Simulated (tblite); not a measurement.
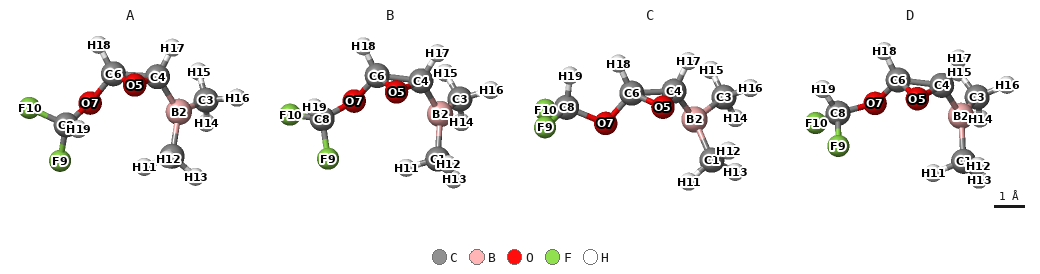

4 geometries from one relaxation of C5H9BF2O2, in shuffled order. A ball-and-stick model, seen at a tilt.

Method: GFN2-xTB geometry optimisation, gas phase (tblite 0.8.0). 

Order the frames from highest to lowest energy.

Answer. C, D, B, A. They are steps 0, 57, 96, 166, at +125.0 kJ/mol, +10.5 kJ/mol, +6.04 kJ/mol relative to the last. Over 166 geometry steps the energy falls by 125.0 kJ/mol. The largest moves after the best rigid fit, 2.16 Å, are those of F9 and H19. By element the largest moves are F 2.16 Å, H 2.16 Å, O 0.91 Å, C 0.88 Å, B 0.41 Å. Some distances before and after: O7–C8 1.414 → 1.354 Å, O5–C6 1.415 → 1.366 Å, C1–H12 1.128 → 1.088 Å, C8–F9 1.380 → 1.341 Å. Among the angles between lasting bonds that change: C6–O7–C8 106.3° → 115.4°, C1–B2–C3 114.1° → 122.9°, B2–C1–H12 104.2° → 113.0°. Groups turn about C6–O7 by about 90°, O7–C8 by about 35°.

Time and hardware: the GFN2-xTB geometry optimisation behind this (19 atoms in its input) took 1.2 s (wall time) on one thread of Arm Neoverse V1, with a peak memory of 0.18 GiB. The host was shared with other jobs.
